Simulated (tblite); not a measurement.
# Frequency calculation, with input and output: C2H8O4Si2

C2H8O4Si2, computed with GFN2-xTB harmonic vibrations, gas phase (tblite 0.8.0).

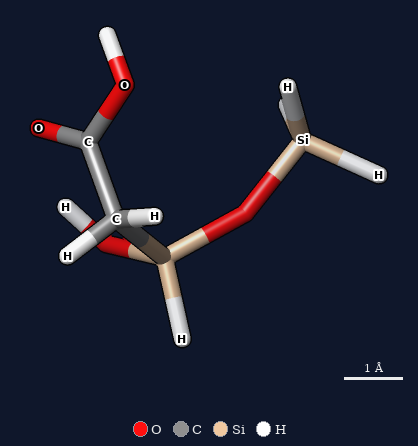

**Figure 1.** The structure (stick view, seen at a tilt).

**Key numbers**

| quantity | value |
| --- | --- |
| outcome | converged |
| total energy | −769.1371 eV |
| zero-point energy | 63.7630 kcal/mol |
| hardware | 1 CPU thread, shared host |
| wall time | 1 s |
| peak memory | 0.18 GiB |

**Input file**
```
{"job": {"kind": "ir", "xc": "GFN2-xTB", "basis": "xTB"}, "charge": 0, "multiplicity": 1}
O     -2.025481     0.347588    -1.318693
C     -1.748945     0.120350    -0.160104
O     -1.891043     1.055347     0.789505
C     -1.154043    -1.136118     0.333580
Si     0.587382    -1.240972    -0.483863
O      0.412202    -0.952136    -2.060325
O      1.546870    -0.165276     0.241779
Si     2.032451     1.292695     0.773502
H     -2.226395     1.879067     0.402373
H     -1.116782    -1.139761     1.417077
H     -1.737928    -1.980472    -0.021212
H      1.210471    -2.536267    -0.310448
H     -0.388223    -0.512809    -2.364722
H      3.201549     0.985924     1.591024
H      0.942326     1.878381     1.554127
H      2.347990     2.113402    -0.395010
```

The first line tells a small driver script what to run in tblite; the rest is the geometry in Å.

Launch command:
```bash
OMP_NUM_THREADS=1 python <driver script> task.json out
```

**Log**
```
mode    cm-1     km/mol
  1     -30.0      0.08
  2      36.5      0.92
  3      52.3      0.93
  4      65.1      2.06
  5      78.3      5.81
  6     141.8      1.95
  7     195.5      7.43
  8     241.0     13.59
  9     312.5     59.24
 10     397.7      5.41
 11     425.5     94.58
 12     528.2     57.51
 13     557.2     11.24
 14     592.4     91.87
 15     600.4     51.01
 16     611.0     51.34
 17     616.4     66.79
 18     661.4    128.76
 19     693.7     54.67
 20     754.0    109.95
 21     761.8    246.84
 22     782.9    202.74
 23     804.7    412.28
 24     821.3     87.53
 25     863.1    457.31
 26     934.0     60.50
 27     946.9     96.63
 28    1043.9    122.90
 29    1101.3    642.32
 30    1154.1    118.57
 31    1160.3    149.93
 32    1263.5    319.15
 33    1438.8     11.82
 34    1735.7    458.16
 35    2246.5    371.01
 36    2263.3    249.69
 37    2291.1    177.83
 38    2395.5    265.74
 39    3029.7     11.07
 40    3059.1     13.38
 41    3448.8     30.85
 42    3495.7     77.32
```

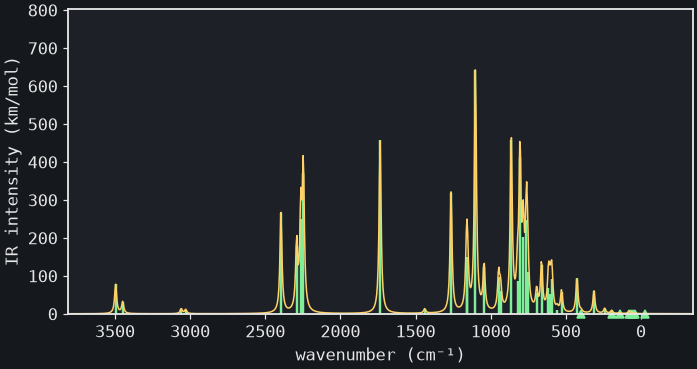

**Figure 2.** Harmonic infrared spectrum, unscaled: sticks (degenerate modes added up, dark ones marked on the axis) with a Lorentzian envelope of 16 cm⁻¹ full width, scaled to the tallest stick; imaginary modes are drawn at negative wavenumbers. 42 modes from 30i to 3496 cm⁻¹, 1 imaginary beyond 8i (30i cm⁻¹): not a clean minimum; so soft a mode can be a shallow saddle, an incomplete relaxation or noise of the force constants. The strongest line is at 1101 cm⁻¹ (642 km/mol).

Hardware: one thread of Arm Neoverse N1. The machine was shared with other jobs.
